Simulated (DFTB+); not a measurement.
# DFTB2 run of C3H7OS (SMILES COCC[S])

What is the vertical ionisation energy of C3H7OS at DFTB2? 

The results are computed with DFTB+ 25.1.

4 further runs of the same task are left out: 4 set aside as unsound or not needed.

## (1) Starting point

The species is C3H7OS (12 atoms), meant as a doublet with charge 0. As SMILES, `COCC[S]`. The coordinates come from a GFN2-xTB relaxation. This is one conformer, not always the lowest.

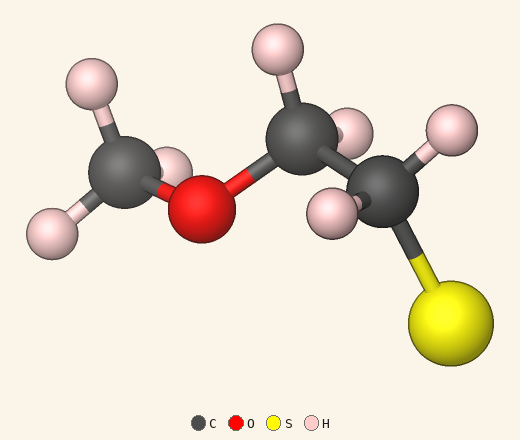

The structure, seen from a chosen angle (carbon dark grey, oxygen red, sulfur yellow, hydrogen pink).

## (2) Energy and gradient at DFTB2

start.gen reads:

```
12 C
C O S H
   1  1     -0.829370      1.026220      1.363910
   2  2     -0.645310     -0.093160      0.538140
   3  1      0.504510     -0.007120     -0.263640
   4  1      0.550820     -1.225920     -1.174730
   5  3     -0.690800     -1.140420     -2.471990
   6  4      0.004190      1.141300      2.068540
   7  4     -0.920440      1.946090      0.773010
   8  4     -1.751300      0.855410      1.915110
   9  4      0.487690      0.915760     -0.864660
  10  4      1.410200      0.011630      0.366600
  11  4      0.354680     -2.126320     -0.592070
  12  4      1.525140     -1.303480     -1.658220
```

dftb_in.hsd reads:

```
Geometry = GenFormat {
  <<< "start.gen"
}

Hamiltonian = DFTB {
  SCC = Yes
  SlaterKosterFiles = Type2FileNames {
    Prefix = "slakos/"
    Separator = ""
    Suffix = ".spl"
    LowerCaseTypeName = Yes
  }
  MaxAngularMomentum = {
    C = "p"
    O = "p"
    S = "d"
    H = "s"
  }
  SCCTolerance = 1e-08
  MaxSCCIterations = 300
  Filling = Fermi {
    Temperature [Kelvin] = 300
  }
  SpinPolarisation = Colinear {
    UnpairedElectrons = 1
  }
  SpinConstants = {
    ShellResolvedSpin = No
    C = -0.023
    O = -0.028
    S = -0.016
    H = -0.072
  }
}

Analysis = {
  PrintForces = Yes
}

Options = {
  WriteResultsTag = Yes
}

InputVersion = 25.1
```

Run with:

```console
$ dftb+ > dftb.out
```

Output:

```text
|  DFTB+ development version (commit: a23bfb2)

Reading input file 'dftb_in.hsd'
Parser version: 14

--------------------------------------------------------------------------------
Reading SK-files:
./slakos/cc.spl
./slakos/co.spl
./slakos/cs.spl
./slakos/ch.spl
./slakos/oo.spl
./slakos/os.spl
./slakos/oh.spl
./slakos/ss.spl
./slakos/sh.spl
./slakos/hh.spl
Done.

Processed input in HSD format written to 'dftb_pin.hsd'

Starting initialization...
--------------------------------------------------------------------------------
OpenMP threads:              1
Chosen random seed:          1459449520
Current stacksize:           unlimited
Mode:                        Static calculation
Self consistent charges:     Yes
SCC-tolerance:                 0.100000E-07
Max. scc iterations:                    300
Shell resolved Hubbard:      No
Spin polarisation:           Yes
Nr. of up electrons:            16.000000
Nr. of down electrons:          15.000000
Periodic boundaries:         No
Electronic solver:           Relatively robust
Mixer:                       Broyden mixer
Mixing parameter:                  0.200000
Nr. of chrg. vec. in memory:            300
Max. SCC-cycles:                        300
Electronic temperature:              0.950045E-03 H      0.258520E-01 eV
Initial charges:             Set automatically (system chrg:   0.000E+00)
Included shells:             C:  s, p
                             O:  s, p
                             S:  s, p, d
                             H:  s
Spin coupling constants:     C   1(s)-1(s):  -0.230000E-01
                             C   1(s)-2(p):  -0.230000E-01
                             C   2(p)-1(s):  -0.230000E-01
                             C   2(p)-2(p):  -0.230000E-01
                             O   1(s)-1(s):  -0.280000E-01
                             O   1(s)-2(p):  -0.280000E-01
                             O   2(p)-1(s):  -0.280000E-01
                             O   2(p)-2(p):  -0.280000E-01
                             S   1(s)-1(s):  -0.160000E-01
                             S   1(s)-2(p):  -0.160000E-01
                             S   1(s)-3(d):  -0.160000E-01
                             S   2(p)-1(s):  -0.160000E-01
                             S   2(p)-2(p):  -0.160000E-01
                             S   2(p)-3(d):  -0.160000E-01
                             S   3(d)-1(s):  -0.160000E-01
                             S   3(d)-2(p):  -0.160000E-01
                             S   3(d)-3(d):  -0.160000E-01
                             H   1(s)-1(s):  -0.720000E-01
Extra options:
                             Mulliken analysis
                             Force calculation
Force type                   original

--------------------------------------------------------------------------------

***  Geometry step: 0

 iSCC Total electronic   Diff electronic      SCC error
    1   -0.13631589E+02    0.00000000E+00    0.53252277E+00
    2   -0.13636422E+02   -0.13631589E+02    0.19482140E+00
    3   -0.13647705E+02   -0.48334526E-02    0.13187597E+00
    4   -0.13653896E+02   -0.11282516E-01    0.33262185E-01
    5   -0.13653994E+02   -0.61913296E-02    0.16808616E-01
    6   -0.13654002E+02   -0.97568378E-04    0.54371053E-02
    7   -0.13654004E+02   -0.87323563E-05    0.10075544E-02
    8   -0.13654004E+02   -0.18001616E-05    0.72851108E-03
    9   -0.13654004E+02   -0.35923986E-06    0.16981383E-03
   10   -0.13654004E+02    0.47460983E-06    0.54271432E-04
   11   -0.13654004E+02   -0.14810526E-06    0.12530477E-03
   12   -0.13654004E+02   -0.82653457E-07    0.70239212E-05
   13   -0.13654004E+02    0.12909018E-07    0.27889706E-05
   14   -0.13654004E+02    0.53322111E-08    0.23850892E-05
   15   -0.13654004E+02   -0.20128788E-09    0.31761158E-06
   16   -0.13654004E+02   -0.97204556E-09    0.46439310E-07
   17   -0.13654004E+02    0.40087222E-09    0.70360282E-08

Total Energy:                      -13.4666740285 H         -366.4468 eV
Extrapolated to 0K:                -13.4672851310 H         -366.4635 eV
Total Mermin free energy:          -13.4678962335 H         -366.4801 eV
Force related energy:              -13.4678962335 H         -366.4801 eV

--------------------------------------------------------------------------------
--------------------------------------------------------------------------------
SCC                                    +       0.01 ( 86.6%)       0.03 ( 93.5%)
--------------------------------------------------------------------------------
Missing                                +       0.00 ( 13.4%)       0.00 (  6.5%)
Total                                  =       0.02 (100.0%)       0.03 (100.0%)
--------------------------------------------------------------------------------
```

detailed.out:

```text
Fermi distribution function

Calculation with static geometry

********************************************************************************
 iSCC Total electronic   Diff electronic      SCC error
   17   -0.13654004E+02    0.40087222E-09    0.70360282E-08
********************************************************************************

 Total charge:     0.00000000

 Atomic gross charges (e)
 Atom           Charge
    1       0.04207992
    2      -0.28793719
    3       0.12943221
    4      -0.07065940
    5      -0.13105274
    6       0.02872983
    7       0.03202329
    8       0.05048527
    9       0.03176185
   10       0.02197629
   11       0.08614721
   12       0.06701346

Nr. of electrons (up):     16.00000000
Atom populations (up)
 Atom       Population
    1       1.97891057
    2       3.14840008
    3       1.94101509
    4       2.01627840
    5       3.55279798
    6       0.48602088
    7       0.48423037
    8       0.47479599
    9       0.48361996
   10       0.48995618
   11       0.46780931
   12       0.47616519

l-shell populations (up)
 Atom Sh.   l       Population
    1   1   0       0.60584492
    1   2   1       1.37306564
    2   1   0       0.85332749
    2   2   1       2.29507259
    3   1   0       0.59387421
    3   2   1       1.34714088
    4   1   0       0.62238187
    4   2   1       1.39389653
    5   1   0       0.95006491
    5   2   1       2.57934558
    5   3   2       0.02338749
    6   1   0       0.48602088
    7   1   0       0.48423037
    8   1   0       0.47479599
    9   1   0       0.48361996
   10   1   0       0.48995618
   11   1   0       0.46780931
   12   1   0       0.47616519

Orbital populations (up)
 Atom Sh.   l   m       Population  Label
    1   1   0   0       0.60584492  s
    1   2   1  -1       0.42899384  p_y
    1   2   1   0       0.45811509  p_z
    1   2   1   1       0.48595671  p_x
    2   1   0   0       0.85332749  s
    2   2   1  -1       0.77561401  p_y
    2   2   1   0       0.75992542  p_z
    2   2   1   1       0.75953316  p_x
    3   1   0   0       0.59387421  s
    3   2   1  -1       0.47505616  p_y
    3   2   1   0       0.44906969  p_z
    3   2   1   1       0.42301503  p_x
    4   1   0   0       0.62238187  s
    4   2   1  -1       0.48212669  p_y
    4   2   1   0       0.45315732  p_z
    4   2   1   1       0.45861253  p_x
    5   1   0   0       0.95006491  s
    5   2   1  -1       0.99263127  p_y
    5   2   1   0       0.78354184  p_z
    5   2   1   1       0.80317247  p_x
    5   3   2  -2       0.00576871  d_xy
    5   3   2  -1       0.00803527  d_yz
    5   3   2   0       0.00922529  d_z2
    5   3   2   1      -0.00305831  d_xz
    5   3   2   2       0.00341653  d_x2-y2
    6   1   0   0       0.48602088  s
    7   1   0   0       0.48423037  s
    8   1   0   0       0.47479599  s
    9   1   0   0       0.48361996  s
   10   1   0   0       0.48995618  s
   11   1   0   0       0.46780931  s
   12   1   0   0       0.47616519  s

Nr. of electrons (down):     15.00000000
Atom populations (down)
 Atom       Population
    1       1.97900951
    2       3.13953711
    3       1.92955271
    4       2.05438100
    5       2.57825475
    6       0.48524929
    7       0.48374633
    8       0.47471874
    9       0.48461819
   10       0.48806753
   11       0.44604348
   12       0.45682135

l-shell populations (down)
 Atom Sh.   l       Population
    1   1   0       0.60592856
    1   2   1       1.37308095
    2   1   0       0.85324563
    2   2   1       2.28629148
    3   1   0       0.59230559
    3   2   1       1.33724712
    4   1   0       0.63216099
    4   2   1       1.42222001
    5   1   0       0.94767281
    5   2   1       1.61855049
    5   3   2       0.01203145
    6   1   0       0.48524929
    7   1   0       0.48374633
    8   1   0       0.47471874
    9   1   0       0.48461819
   10   1   0       0.48806753
   11   1   0       0.44604348
   12   1   0       0.45682135

Orbital populations (down)
 Atom Sh.   l   m       Population  Label
    1   1   0   0       0.60592856  s
    1   2   1  -1       0.42906179  p_y
    1   2   1   0       0.45807826  p_z
    1   2   1   1       0.48594089  p_x
    2   1   0   0       0.85324563  s
    2   2   1  -1       0.77437714  p_y
    2   2   1   0       0.75646118  p_z
    2   2   1   1       0.75545316  p_x
    3   1   0   0       0.59230559  s
    3   2   1  -1       0.47065793  p_y
    3   2   1   0       0.44397902  p_z
    3   2   1   1       0.42261016  p_x
    4   1   0   0       0.63216099  s
    4   2   1  -1       0.48078358  p_y
    4   2   1   0       0.46840948  p_z
    4   2   1   1       0.47302696  p_x
    5   1   0   0       0.94767281  s
    5   2   1  -1       0.56662292  p_y
    5   2   1   0       0.53601069  p_z
    5   2   1   1       0.51591688  p_x
    5   3   2  -2       0.00365380  d_xy
    5   3   2  -1       0.00493832  d_yz
    5   3   2   0       0.00547206  d_z2
    5   3   2   1      -0.00360297  d_xz
    5   3   2   2       0.00157025  d_x2-y2
    6   1   0   0       0.48524929  s
    7   1   0   0       0.48374633  s
    8   1   0   0       0.47471874  s
    9   1   0   0       0.48461819  s
   10   1   0   0       0.48806753  s
   11   1   0   0       0.44604348  s
   12   1   0   0       0.45682135  s

Spin  up
Fermi level:                        -0.1286584254 H           -3.5010 eV
Band energy:                        -6.6879688200 H         -181.9889 eV
TS:                                  0.0000000000 H            0.0000 eV
Band free energy (E-TS):            -6.6879688200 H         -181.9889 eV
Extrapolated E(0K):                 -6.6879688200 H         -181.9889 eV
Input / Output electrons (up):     16.0000000000     16.0000000000

Spin  down
Fermi level:                        -0.1986119845 H           -5.4045 eV
Band energy:                        -6.3775653713 H         -173.5424 eV
TS:                                  0.0012222050 H            0.0333 eV
Band free energy (E-TS):            -6.3787875763 H         -173.5756 eV
Extrapolated E(0K):                 -6.3781764738 H         -173.5590 eV
Input / Output electrons (down):     14.9999999997     14.9999999997

Energy H0:                         -13.6604569415 H         -371.7199 eV
Energy SCC:                          0.0141006597 H            0.3837 eV
Energy SPIN:                        -0.0076479027 H           -0.2081 eV
Total Electronic energy:           -13.6540041844 H         -371.5444 eV
Repulsive energy:                    0.1873301559 H            5.0975 eV
Total energy:                      -13.4666740285 H         -366.4468 eV
Extrapolated to 0:                 -13.4672851310 H         -366.4635 eV
Total Mermin free energy:          -13.4678962335 H         -366.4801 eV
Force related energy:              -13.4678962335 H         -366.4801 eV

Non-constrained calculation

SCC converged

Total Forces
    1     -0.001909351386      0.004423615496      0.003694101997
    2     -0.016461305633     -0.021250251291     -0.002115833947
    3      0.007454928943     -0.009701110564     -0.014020273827
    4     -0.008004960032      0.011223752013      0.000353479700
    5     -0.005818765857      0.001365063593     -0.003597298795
    6      0.006595732280      0.002421672236      0.006348814537
    7     -0.000481559158      0.008534513782     -0.003769099218
    8     -0.007182504296      0.002085625293      0.006634388921
    9      0.002225051853      0.010221133160     -0.004696359917
   10      0.010554440090      0.001872537799      0.005948582905
   11      0.002997964155     -0.008277045736      0.005493906954
   12      0.010030329041     -0.002919505782     -0.000274409310

Maximal derivative component:        0.212503E-01 au

Dipole moment:    0.62226765    0.38224173    0.51895474 au
Dipole moment:    1.58164672    0.97156165    1.31905148 Debye
```

Wall time 0.1 s (1 thread of Intel Xeon Platinum 8488C (Sapphire Rapids), shared host).

(Continued in part 2 of 2.)
